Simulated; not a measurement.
**Y2N3: one candidate structure**

Where does Y2N3 go from the start given, A-type sesquioxide type (P-3m1, No. 164)?

Program: an electronic-structure code. Level of theory: DFT PBE, scalar-relativistic, plane waves, PAW. These are calculated values, not measurements.

2 further runs of the same task are left out: 2 set aside as unsound or not needed.

**1. Starting point**

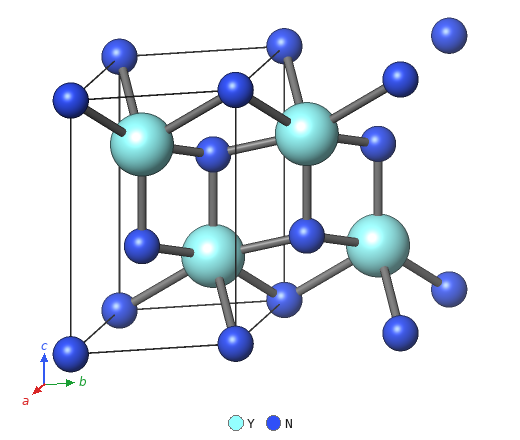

Start, viewed slightly off an axis; yttrium teal, nitrogen blue. 1×2×1 cells are drawn. Atoms on the faces are drawn again on the opposite ones.

Coordinates:

```
Y N
1.0
     3.78266    0.00000    0.00000
    -1.89133    3.27588    0.00000
     0.00000    0.00000    5.88520
Y N
2 3
Direct
  0.33333 0.66667 0.24500
  0.66667 0.33333 0.75500
  0.00000 0.00000 0.00000
  0.33333 0.66667 0.64500
  0.66667 0.33333 0.35500
```

**2. Probe: one point at the start**

Contents of input.yaml:

```yaml
crystal:
  lattice:
    - [3.7826557772, 0.0, 0.0]
    - [-1.8913278886, 3.2758759968, 0.0]
    - [0.0, 0.0, 5.8851979478]
  atoms:
    - { symbol: "Y", position: [0.3333333333, 0.6666666667, 0.245] }
    - { symbol: "Y", position: [0.6666666667, 0.3333333333, 0.755] }
    - { symbol: "N", position: [0.0, 0.0, 0.0] }
    - { symbol: "N", position: [0.3333333333, 0.6666666667, 0.645] }
    - { symbol: "N", position: [0.6666666667, 0.3333333333, 0.355] }
basis:
  ecutwfc: 420
kpoints:
  mp_grid: { grid: [6, 6, 4] }
hamiltonian:
  xc: pbe
scf:
  occupations: { method: gaussian, width: 0.1 }
  lower_state_search: "off"
output:
  forces: true
  stress: true
  eigenvalues: true
```

The run is started by

```bash
> dft run input.yaml --threads 1 --pin off --max-ram 2560MiB --backend cpu --events-out ev --progress --plain --runs-dir out
```

Standard output (excerpt; [...] marks lines left out):

```text
Warning: RAYON_NUM_THREADS=1 ignored (pool sized by the plan → 1); use --threads N
[...]
Pseudopotentials: kind: paw
Pseudopotential: Y, paw, valence charge 11, recommended cutoff 420 eV (normal), Y.paw
Pseudopotential: N, paw, valence charge 5, recommended cutoff 420 eV (normal), N.paw
Functional definition: PBE
[...]
Crystal: 5 atoms, lattice volume = 72.926 Å³
Basis set: ecut = 420 eV, 1435 PW (Γ), exchange–correlation on 54×54×80 points (8 copies of the dense FFT grid, shifted against one another)
Bands: 24, of which v1, the nominal top of the filled ones, is band 19 counted from 1 (18 counted from 0)
Symmetry: 12 space group operations
Space group: P-3m1 (ITA 164), of the structure as read, at distance tolerance 4.2e-5 Å
k-points: 24 of 144
[...]
SCF iter   1: F=—  HF=-8851.607674 eV  |F-HF|=—  |Δ(HF+E_count)|=         —  Δρ=6.54e-3  dr2=6.68e-2  ethr=1.77e-3  ⟨swp⟩=4.7  Hψ=2391  notcnv=0
[...]
SCF iter   7: F=-8851.599987 eV  HF=-8851.599987 eV  |F-HF|=6.53e-8  |Δ(HF+E_count)|=   3.48e-7  Δρ=9.85e-6  dr2=8.49e-8  ethr=2.70e-10  ⟨swp⟩=3.7  Hψ=2389  notcnv=0
[...]
SCF converged after 7 iterations
Free energy (F): -8851.599987 eV
[...]
E sigma→0 (E₀):  -8851.583029 eV
Entropy (-TS):   -0.033915 eV (-6.783 meV/atom)
Fermi energy:    9.443799 eV
[...]
--- Forces (eV/Å), atoms counted from 1 ---
  atom   1  Y      0.00000000    -0.00000000    -0.04072231
  atom   2  Y      0.00000000     0.00000000     0.04072231
  atom   3  N      0.00000000    -0.00000000     0.00000000
  atom   4  N     -0.00000000    -0.00000000     0.15073565
  atom   5  N     -0.00000000     0.00000000    -0.15073565
[...]
--- Stress (GPa, compression-positive) ---
        0.203477       0.000000       0.000000
        0.000000       0.203477       0.000000
        0.000000       0.000000      -1.493073
  P = ⅓ Tr σ = -0.3620 GPa (-3.620 kbar)
--- Band table (eV; the first three rows and the last of 24) ---
  k-point 0: bands = ["-30.8578", "-30.7926", "-11.4733", "-10.8159", "-10.8159", "-10.7292", "-10.7260", "-10.7260", "-3.7486", "-2.5696", "-1.8148", "7.1010", "7.1192", "7.1192", "7.2386", "7.2386", "7.5545", "9.5551", "9.5551", "10.1841", "13.6776", "13.6776", "13.8136", "15.1889"]
[...]
```

Wall time 3.8 s (1 thread of Intel Xeon Platinum 8259CL at 2.50GHz (Skylake/Cascade Lake), shared host); peak memory 0.4 GiB.

Read-out: pressure -0.4 GPa, largest force 0.15 eV/Å, gap on this mesh none (metal). The gap decides the next run's mesh: 12×12×6 points.

**3. Relaxing cell and atoms**

Contents of input.yaml:

```yaml
crystal:
  lattice:
    - [3.7826557772, 0.0, 0.0]
    - [-1.8913278886, 3.2758759968, 0.0]
    - [0.0, 0.0, 5.8851979478]
  atoms:
    - { symbol: "Y", position: [0.3333333333, 0.6666666667, 0.245] }
    - { symbol: "Y", position: [0.6666666667, 0.3333333333, 0.755] }
    - { symbol: "N", position: [0.0, 0.0, 0.0], spin: 1.01 }
    - { symbol: "N", position: [0.3333333333, 0.6666666667, 0.645], spin: 0.92 }
    - { symbol: "N", position: [0.6666666667, 0.3333333333, 0.355], spin: 0.92 }
basis:
  ecutwfc: 420
kpoints:
  mp_grid: { grid: [12, 12, 6] }
hamiltonian:
  xc: pbe
scf:
  occupations: { method: gaussian, width: 0.1 }
output:
  forces: true
  stress: true
  eigenvalues: true
  populations: true
magnetization:
  spin_polarized: true
relax:
  adjacent_minimum: "off"
  f_tol: 0.01
  max_steps: 80
  cell: { stress_tol: 0.05 }
```

The run is started by

```bash
> dft run input.yaml --threads 1 --pin off --max-ram 2560MiB --backend cpu --events-out ev --progress --plain --runs-dir out
```

Standard output:

```text
Warning: RAYON_NUM_THREADS=1 ignored (pool sized by the plan → 1); use --threads N
Engine: dft, x86_64-unknown-linux-gnu
[... 4 set-up lines as earlier in the session ...]
  parameter kappa = 0.804
  parameter beta = 0.06672455060314922
  exchange = pbe_x(kappa = kappa, mu = beta*pi^2/3)
  correlation = pbe_c(beta = beta)
Crystal: 5 atoms, lattice volume = 72.926 Å³
Basis set: ecut = 420 eV, 1435 PW (Γ), exchange–correlation on 54×54×80 points (8 copies of the dense FFT grid, shifted against one another)
Bands: 25, of which v1, the nominal top of the filled ones, is band 19 counted from 1 (18 counted from 0)
[... 2 set-up lines as earlier in the session ...]
Magnetic group: BNS 164.85 (UNI 1315), of the structure as read, at distance tolerance 4.2e-5 Å
k-points: 100 of 864
Non-local potential: Y, projectors of the file, l = 0: 3, l = 1: 2, l = 2: 2, l = 3: 1
Non-local potential: N, projectors of the file, l = 0: 2, l = 1: 2, l = 2: 1
PAW form: soft (Blöchl's): semilocal exchange-correlation on the pseudo side does not see the compensation charge
PAW one-centre angular grid: Y, 590 points (default); XC on 64 Gauss nodes
PAW one-centre angular grid: N, 110 points (default); XC on 64 Gauss nodes
Initial density: superposition of atomic densities (chi_scale 0.1, normalization cell, long waves kept (reshape's long-wave potential 0.02 eV rms))
Starting moments: Σ|m| = 2.85 μB on 3 of 5 sites
Initial wavefunctions: pseudopotential atomic-orbital guess
Functional: x = pbe(κ = 0.804, μ = 0.2195149727645171), c = pbe(β = 0.06672455060314922)
iter 1 solved again at ethr=2.57e-3 eV; its pass at ethr=3.10e-3 eV (dr2=9.52e-1 eV) is discarded
SCF iter   1: F=—  HF=-8846.593032 eV  |F-HF|=—  |Δ(HF+E_count)|=         —  Δρ=2.21e-2 (↑2.21e-2 ↓1.63e-2)  dr2=9.55e-1  dr2_m=3.21e-2  M=2.312 μB ∫|m|=2.348 μB  β_m=0.30  ethr=2.57e-3  ⟨swp⟩=1.0  Hψ=26622  notcnv=0
Mixer restart at iter 1: flushing history
preconditioner: auto → Kerker (q_TF=auto, 2.437 Å⁻¹)  [metal: Δε(μ)=0.001 eV  Ē_g=14.968 eV  σ=0.100 eV  W_gap=0.01  n_scr=22 (ndim 8)  ℏωp=25.0 eV  f_vac=0.000  D(μ)=4.08/eV (n_scr^D=34)]
spin=Collinear: Kerker preconditioning applied to the charge; magnetization (m = ρ↑ − ρ↓) channel mixes plain (no charge-response kernel on spin).
SCF iter   2: F=—  HF=-8848.533737 eV  |F-HF|=—  |Δ(HF+E_count)|=    1.94e0  Δρ=1.48e-2 (↑1.48e-2 ↓1.23e-2)  dr2=5.64e-1  dr2_m=1.14e-2  M=2.408 μB ∫|m|=2.445 μB  β_m=0.64  ethr=2.57e-3  ⟨swp⟩=1.7  Hψ=5524  notcnv=0
SCF iter   3: F=—  HF=-8851.640844 eV  |F-HF|=—  |Δ(HF+E_count)|=    3.11e0  Δρ=8.98e-3 (↑8.98e-3 ↓6.50e-3)  dr2=1.91e-1  dr2_m=1.04e-2  M=2.683 μB ∫|m|=2.726 μB  β_m=0.82  ethr=1.52e-3  ⟨swp⟩=2.2  Hψ=8459  notcnv=0  defer=47
SCF iter   4: F=—  HF=-8851.794025 eV  |F-HF|=—  |Δ(HF+E_count)|=         —  Δρ=3.82e-3 (↑3.82e-3 ↓3.25e-3)  dr2=1.70e-2  dr2_m=5.88e-3  M=2.928 μB ∫|m|=2.989 μB  β_m=0.82  ethr=5.17e-4  ⟨swp⟩=2.3  Hψ=8896  notcnv=0  defer=230
Mixer restart at iter 4: flushing history
SCF iter   5: F=—  HF=-8851.797373 eV  |F-HF|=—  |Δ(HF+E_count)|=   3.35e-3  Δρ=1.58e-3 (↑1.49e-3 ↓1.58e-3)  dr2=6.54e-3  dr2_m=7.83e-4  M=2.935 μB ∫|m|=3.003 μB  β_m=0.91  ethr=4.58e-5  ⟨swp⟩=1.7  Hψ=5695  notcnv=0  defer=245
SCF iter   6: F=—  HF=-8851.799612 eV  |F-HF|=—  |Δ(HF+E_count)|=   2.24e-3  Δρ=4.49e-4 (↑4.04e-4 ↓4.49e-4)  dr2=9.94e-4  dr2_m=7.02e-6  M=2.936 μB ∫|m|=3.011 μB  β_m=0.96  ethr=1.77e-5  ⟨swp⟩=2.1  Hψ=6571  notcnv=0  defer=246
SCF iter   7: F=—  HF=-8851.800105 eV  |F-HF|=—  |Δ(HF+E_count)|=   4.93e-4  Δρ=2.93e-4 (↑2.93e-4 ↓2.80e-4)  dr2=1.55e-4  dr2_m=3.19e-5  M=2.937 μB ∫|m|=3.011 μB  β_m=0.98  ethr=2.69e-6  ⟨swp⟩=2.0  Hψ=7052  notcnv=0  defer=248
SCF iter   8: F=—  HF=-8851.800138 eV  |F-HF|=—  |Δ(HF+E_count)|=   3.35e-5  Δρ=1.14e-4 (↑1.14e-4 ↓7.50e-5)  dr2=2.22e-5  dr2_m=1.04e-6  M=2.937 μB ∫|m|=3.011 μB  β_m=0.99  ethr=4.18e-7  ⟨swp⟩=2.0  Hψ=6713  notcnv=0  defer=249
SCF iter   9: F=—  HF=-8851.800263 eV  |F-HF|=—  |Δ(HF+E_count)|=   1.24e-4  Δρ=7.15e-5 (↑4.25e-5 ↓7.15e-5)  dr2=8.83e-6  dr2_m=1.58e-6  M=2.936 μB ∫|m|=3.010 μB  β_m=0.99  ethr=5.99e-8  ⟨swp⟩=2.0  Hψ=7098  notcnv=0  defer=249
SCF iter  10: F=—  HF=-8851.800263 eV  |F-HF|=—  |Δ(HF+E_count)|=   8.48e-7  Δρ=2.63e-5 (↑1.07e-5 ↓2.63e-5)  dr2=2.09e-6  dr2_m=1.28e-7  M=2.936 μB ∫|m|=3.010 μB  β_m=1.00  ethr=2.39e-8  ⟨swp⟩=2.0  Hψ=6199  notcnv=0  defer=249
SCF iter  11: F=—  HF=-8851.800263 eV  |F-HF|=—  |Δ(HF+E_count)|=   9.53e-8  Δρ=1.05e-5 (↑4.59e-6 ↓1.05e-5)  dr2=1.65e-7  dr2_m=1.41e-8  M=2.936 μB ∫|m|=3.010 μB  β_m=1.00  ethr=5.65e-9  ⟨swp⟩=2.0  Hψ=6497  notcnv=0  defer=249
SCF iter  12: F=—  HF=-8851.800263 eV  |F-HF|=—  |Δ(HF+E_count)|=   1.02e-7  Δρ=1.95e-6 (↑1.95e-6 ↓1.58e-6)  dr2=4.88e-9  dr2_m=1.24e-9  M=2.936 μB ∫|m|=3.010 μB  β_m=1.00  ethr=4.45e-10  ⟨swp⟩=2.0  Hψ=7088  notcnv=0  defer=249
SCF iter  13: F=-8851.800263 eV  HF=-8851.800263 eV  |F-HF|=1.03e-9  |Δ(HF+E_count)|=   3.24e-9  Δρ=6.85e-7 (↑4.46e-7 ↓6.85e-7)  dr2=1.33e-9  dr2_m=1.01e-10  M=2.936 μB ∫|m|=3.010 μB  ethr=1.32e-11  ⟨swp⟩=6.3  Hψ=16809  notcnv=0
SCF 1 converged in 13 iterations: F = -8851.800263 eV  dr2 = 1.33e-9
relax step   1: F+E_penalty+E_count = -8851.80026340 eV  Δ(F+E_penalty+E_count) = +0.000e0 eV  max|allowed force component| = 1.142e-1 eV/Å  Δτ_max = 0.0000 Å  P = +1.116 GPa  Ω = 72.926 Å³  (13 SCF iters, dr2 threshold 1.00e-7 eV, accepted)
[... from here on, the SCF cycles and remarks between the steps are left out ...]
relax step   2: F+E_penalty+E_count = -8851.80896400 eV  Δ(F+E_penalty+E_count) = -8.701e-3 eV  max|allowed force component| = 2.165e-1 eV/Å  Δτ_max = 0.0331 Å  P = -0.172 GPa  Ω = 73.218 Å³  energy of the carried Pulay correction = -6.584e-4 eV  (8 SCF iters, dr2 threshold 5.00e-7 eV, accepted)
relax step   3: F+E_penalty+E_count = -8851.81492675 eV  Δ(F+E_penalty+E_count) = -5.963e-3 eV  max|allowed force component| = 9.522e-2 eV/Å  Δτ_max = 0.0241 Å  P = -0.503 GPa  Ω = 73.576 Å³  energy of the carried Pulay correction = -1.465e-3 eV  (8 SCF iters, dr2 threshold 5.00e-7 eV, accepted)
relax step   4: F+E_penalty+E_count = -8851.81966632 eV  Δ(F+E_penalty+E_count) = -4.740e-3 eV  max|allowed force component| = 1.778e-2 eV/Å  Δτ_max = 0.0384 Å  P = -0.194 GPa  Ω = 73.419 Å³  energy of the carried Pulay correction = -1.112e-3 eV  (8 SCF iters, dr2 threshold 5.00e-7 eV, accepted)
relax step   5: F+E_penalty+E_count = -8851.82192589 eV  Δ(F+E_penalty+E_count) = -2.260e-3 eV  max|allowed force component| = 1.581e-2 eV/Å  Δτ_max = 0.0168 Å  P = -0.099 GPa  Ω = 73.221 Å³  energy of the carried Pulay correction = -6.657e-4 eV  (6 SCF iters, dr2 threshold 5.00e-7 eV, accepted)
relax step   6: F+E_penalty+E_count = -8851.82444700 eV  Δ(F+E_penalty+E_count) = -2.521e-3 eV  max|allowed force component| = 8.156e-2 eV/Å  Δτ_max = 0.0529 Å  P = +0.037 GPa  Ω = 72.771 Å³  energy of the carried Pulay correction = +3.535e-4 eV  (8 SCF iters, dr2 threshold 1.58e-7 eV, accepted)
relax step   7: F+E_penalty+E_count = -8851.82483166 eV  Δ(F+E_penalty+E_count) = -3.847e-4 eV  max|allowed force component| = 2.975e-2 eV/Å  Δτ_max = 0.0134 Å  P = +0.029 GPa  Ω = 72.832 Å³  energy of the carried Pulay correction = +2.140e-4 eV  (7 SCF iters, dr2 threshold 4.16e-7 eV, accepted)
relax step   8: F+E_penalty+E_count = -8851.82526181 eV  Δ(F+E_penalty+E_count) = -4.301e-4 eV  max|allowed force component| = 1.286e-3 eV/Å  Δτ_max = 0.0142 Å  P = +0.001 GPa  Ω = 72.760 Å³  energy of the carried Pulay correction = +3.772e-4 eV  (8 SCF iters, dr2 threshold 5.63e-8 eV, accepted)
relax step   9: F+E_penalty+E_count = -8851.83124056 eV  Δ(F+E_penalty+E_count) = -5.979e-3 eV  max|allowed force component| = 1.262e-3 eV/Å  Δτ_max = 0.0000 Å  P = +0.106 GPa  Ω = 72.760 Å³  stress off target by 2.45e-1 GPa  SCF on the basis re-selected at this cell (its energy is not comparable with the rows above)  (8 SCF iters)
relax step  10: F+E_penalty+E_count = -8851.83244623 eV  Δ(F+E_penalty+E_count) = -1.206e-3 eV  max|allowed force component| = 4.015e-3 eV/Å  Δτ_max = 0.0306 Å  P = -0.220 GPa  Ω = 72.701 Å³  energy of the carried Pulay correction = +9.980e-5 eV  (8 SCF iters, dr2 threshold 1.49e-7 eV, accepted)
relax step  11: F+E_penalty+E_count = -8851.83299886 eV  Δ(F+E_penalty+E_count) = -5.526e-4 eV  max|allowed force component| = 1.285e-2 eV/Å  Δτ_max = 0.0085 Å  P = +0.618 GPa  Ω = 72.167 Å³  energy of the carried Pulay correction = +1.322e-3 eV  (8 SCF iters, dr2 threshold 1.53e-7 eV, rejected (line search))
relax step  12: F+E_penalty+E_count = -8851.83280202 eV  Δ(F+E_penalty+E_count) = -3.558e-4 eV  max|allowed force component| = 2.202e-3 eV/Å  Δτ_max = 0.0002 Å  P = +0.002 GPa  Ω = 72.583 Å³  energy of the carried Pulay correction = +3.713e-4 eV  (11 SCF iters, accepted)
relax step  13: F+E_penalty+E_count = -8851.83265619 eV  Δ(F+E_penalty+E_count) = +1.458e-4 eV  max|allowed force component| = 2.249e-3 eV/Å  Δτ_max = 0.0000 Å  P = -0.002 GPa  Ω = 72.583 Å³  stress off target by 6.95e-2 GPa  SCF on the basis re-selected at this cell (its energy is not comparable with the rows above)  (5 SCF iters)
relax step  14: F+E_penalty+E_count = -8851.83280142 eV  Δ(F+E_penalty+E_count) = -1.452e-4 eV  max|allowed force component| = 7.880e-4 eV/Å  Δτ_max = 0.0046 Å  P = +0.000 GPa  Ω = 72.540 Å³  energy of the carried Pulay correction = +9.286e-5 eV  (8 SCF iters, dr2 threshold 1.21e-8 eV, accepted)
relax step  15: F+E_penalty+E_count = -8851.83270713 eV  Δ(F+E_penalty+E_count) = +9.430e-5 eV  max|allowed force component| = 7.986e-4 eV/Å  Δτ_max = 0.0000 Å  P = -0.001 GPa  Ω = 72.540 Å³  stress off target by 1.80e-2 GPa  SCF on the basis re-selected at this cell (its energy is not comparable with the rows above)  (5 SCF iters)
basis re-selected at this cell: Δ(F+E_penalty+E_count) = +9.430e-5 eV, ΔP = -0.001 GPa vs the last step (what re-selecting the basis moved, of the pressure what is left beyond the Pulay correction that the steps carried, after the strain that the cell walked since its last selection, with what the two solves' SCF thresholds leave and, on support functions, any second-order correction that the steps lacked; it is no measure of the basis error at this ecutwfc). This SCF's stress stands 1.80e-2 GPa from its target on what of the cell is left free (relax.cell.stress_tol is 5.00e-2 GPa) and its largest allowed force component is 7.99e-4 eV/Å (relax.f_tol is 1.00e-2 eV/Å): within both
SCF converged after 5 iterations
Magnetization: 2.9988 μB (19.9994 up, 17.0006 down)
Absolute magnetization: 3.0745 μB (∫|ρ↑−ρ↓|, with the PAW one-centre terms)
Spin contamination: 0.0269 ħ² per cell (⟨S²⟩ above its minimum at these occupations)
Per-site moments (μB) at R_I (Å): [(0.023548923523276803, 0.951134649980152), (0.023548923523276855, 0.951134649980152), (1.2680572691850052, 1.0863773093696785), (0.7229258353331658, 0.951134649980152), (0.722925835333166, 0.951134649980152)]
Free energy (F): -8851.832707 eV
Harris-Foulkes:  -8851.832707 eV  (|F-HF|=1.09e-11)
Internal energy: -8851.826925 eV  (E = F + TS)
E sigma→0 (E₀):  -8851.829816 eV
Entropy (-TS):   -0.005782 eV (-1.156 meV/atom)
Fermi energy:    9.661448 eV
--- Per-component energies (eV) ---
  E_band       = -149.871245
  E_kinetic    = 995.211159
  E_local      = -1535.066029  (includes V_loc(G=0)·N_el)
  E_nonlocal   = 238.511175
  E_hartree    = 470.677641
  E_xc         = -527.618481
  E_vxc        = -628.056950  (∫ρ·V_xc dr)
  E_paw        = -6030.719582  (= ΣΔE_a)
  E_vpaw       = -161.826120  (= ΣTr[D̂ρ^β])
  E_aug_tail   = 0.000273  (compensation charges beyond the density's cutoff)
  E_ewald      = -2462.823082
  E_smearing   = -0.005782  (= −TS)
  E_closure    = 0.000000  (closes the sum)
  Σ components = -8851.832707   (vs F -8851.832707, Δ=0.00e0)
--- Forces (eV/Å), atoms counted from 1 ---
  atom   1  Y      0.00000000     0.00000000     0.00018153
  atom   2  Y     -0.00000000    -0.00000000    -0.00018153
  atom   3  N     -0.00000000     0.00000000     0.00000000
  atom   4  N      0.00000000     0.00000000     0.00079857
  atom   5  N     -0.00000000    -0.00000000    -0.00079857
  max |Σ_I F_I| component: 3.70e-17 eV/Å
--- Stress (GPa, compression-positive) ---
        0.007451       0.000000       0.000000
        0.000000       0.007451       0.000000
        0.000000       0.000000      -0.017990
  P = ⅓ Tr σ = -0.0010 GPa (-0.010 kbar)
--- Band table (eV; the first three rows and the last of 200) ---
  k-point 0 ↑: bands = ["-30.8601", "-30.7641", "-11.4481", "-10.8711", "-10.8711", "-10.7222", "-10.7222", "-10.6648", "-4.3176", "-2.9975", "-2.2316", "6.3779", "6.3779", "7.2345", "7.2345", "7.2884", "7.6515", "9.0868", "9.0868", "9.5767", "13.3323", "13.3323", "13.8753", "14.9894", "16.5852"]
  k-point 1 ↑: bands = ["-30.8538", "-30.7706", "-11.4064", "-10.8613", "-10.8613", "-10.7320", "-10.7320", "-10.7296", "-4.2238", "-2.9939", "-2.2569", "6.2771", "6.2771", "6.9753", "7.3373", "7.3373", "7.7996", "9.0723", "9.0723", "9.2670", "13.5451", "13.5451", "14.3198", "15.2865", "16.4039"]
  k-point 2 ↑: bands = ["-30.8363", "-30.7883", "-11.2876", "-10.8936", "-10.8346", "-10.8346", "-10.7588", "-10.7588", "-4.0134", "-3.0130", "-2.3039", "6.1244", "6.1244", "6.5525", "7.4818", "7.4818", "7.9651", "8.6908", "9.0650", "9.0650", "14.0603", "14.0603", "15.1763", "15.9398", "15.9544"]
[... 1 line left out ...]
--- Relaxed structure (12 steps of the walk, 11 accepted, 3 SCFs on fresh bases) ---
  F+E_penalty+E_count = -8851.83270713 eV   max|allowed force component| = 7.986e-4 eV/Å   (the final SCF, on the basis selected at the relaxed cell)
  cell:  # Å, volume = 72.5399 Å³
    - [3.932338832760892, 0.0, -3.1968109854224925e-34]
    - [-1.966169416380446, 3.4055053254589795, -1.171962504664957e-32]
    - [-4.973718614416821e-34, -2.1341774418224907e-32, 5.416817824063773]
  atoms:
    - { symbol: Y, position: [0.3333333333333333, 0.6666666666666666, 0.24641423827389214] }
    - { symbol: Y, position: [0.6666666666666665, 0.3333333333333333, 0.753585761726108] }
    - { symbol: N, position: [-2.1629093417173056e-34, 3.498082094758895e-34, -4.716166875237302e-19] }
    - { symbol: N, position: [0.3333333333333333, 0.6666666666666666, 0.6792365683083376] }
    - { symbol: N, position: [0.6666666666666665, 0.3333333333333333, 0.32076343169166244] }
--- Löwdin populations: 5 sites ---
  site symbol       q [e]    m [muB]
     0      Y     10.1452    -0.0266
     1      Y     10.1452    -0.0266
     2      N      5.4864     1.3982
     3      N      5.5647     0.8252
     4      N      5.5647     0.8252
  spilling = 0.002535 (of n_electrons = 37.000000)
```

It took 7.7 min on 1 thread of Intel Xeon Platinum 8259CL at 2.50GHz (Skylake/Cascade Lake), shared host; peak memory 0.62 GiB.

Relaxation path:

| step | energy from step 1 (eV/cell) | largest force component (eV/Å) | pressure (GPa) | volume (Å³) |
| --- | --- | --- | --- | --- |
| 1 | 0.0000 | 0.1142 | 1.12 | 72.93 |
| 2 | -0.0087 | 0.2165 | -0.17 | 73.22 |
| 3 | -0.0147 | 0.0952 | -0.50 | 73.58 |
| 4 | -0.0194 | 0.0178 | -0.19 | 73.42 |
| 5 | -0.0217 | 0.0158 | -0.10 | 73.22 |
| 6 | -0.0242 | 0.0816 | 0.04 | 72.77 |
| 7 | -0.0246 | 0.0298 | 0.03 | 72.83 |
| 8 | -0.0250 | 0.0013 | 0.00 | 72.76 |
| 9 | -0.0310 | 0.0013 | 0.11 | 72.76 |
| 10 | -0.0322 | 0.0040 | -0.22 | 72.70 |
| 11 | -0.0327 | 0.0128 | 0.62 | 72.17 |
| 12 | -0.0325 | 0.0022 | 0.00 | 72.58 |
| 13 | -0.0324 | 0.0022 | 0.00 | 72.58 |
| 14 | -0.0325 | 0.0008 | 0.00 | 72.54 |
| 15 | -0.0324 | 0.0008 | 0.00 | 72.54 |

Step 1 is the start. Steps 9, 13, 15 each repeat the geometry before them on a plane-wave basis chosen anew, so the energy can jump there without any move. Step 11 was tried and not accepted.

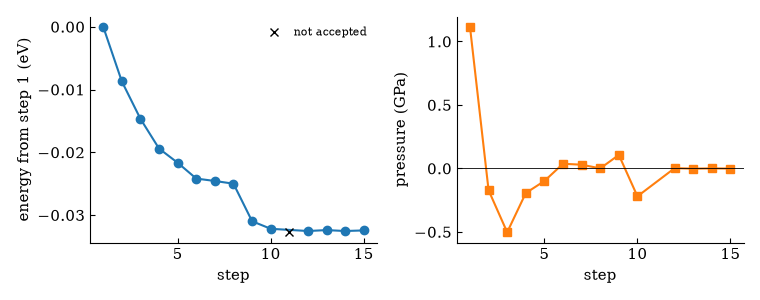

Energy and pressure along the relaxation.

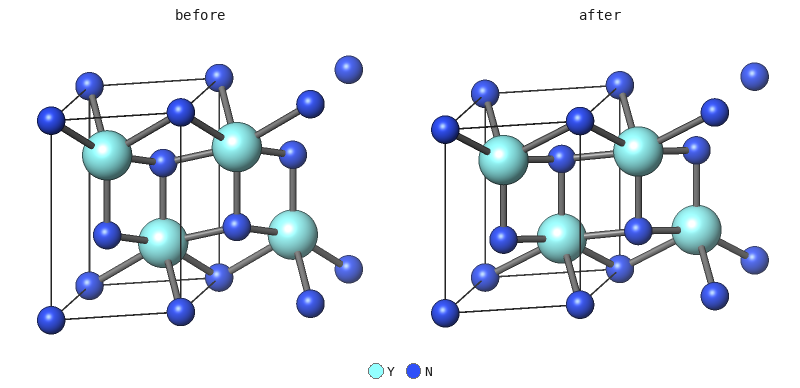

The structure before (left) and after (right) the relaxation, drawn at the same scale.

|  | before | after | change |
| --- | --- | --- | --- |
| a (Å) | 3.783 | 3.932 | +4.0 % |
| b (Å) | 3.783 | 3.932 | +4.0 % |
| c (Å) | 5.885 | 5.417 | -8.0 % |
| volume (Å³/atom) | 14.59 | 14.51 | -0.5 % |
| shortest distance (Å) | 2.278 | 2.306 | +1.2 % |
| space group (0.01 Å) | P-3m1 | P-3m1 | same |

Forces and stress were held to the start's 12 operations: a distortion of lower symmetry was not tested.

Per atom:

```csv
atom,moment in the atom's sphere (μB),Löwdin electrons
Y1,0.02,10.15
Y2,0.02,10.15
N3,1.27,5.49
N4,0.72,5.56
N5,0.72,5.56
```

(Continued in part 2 of 2.)
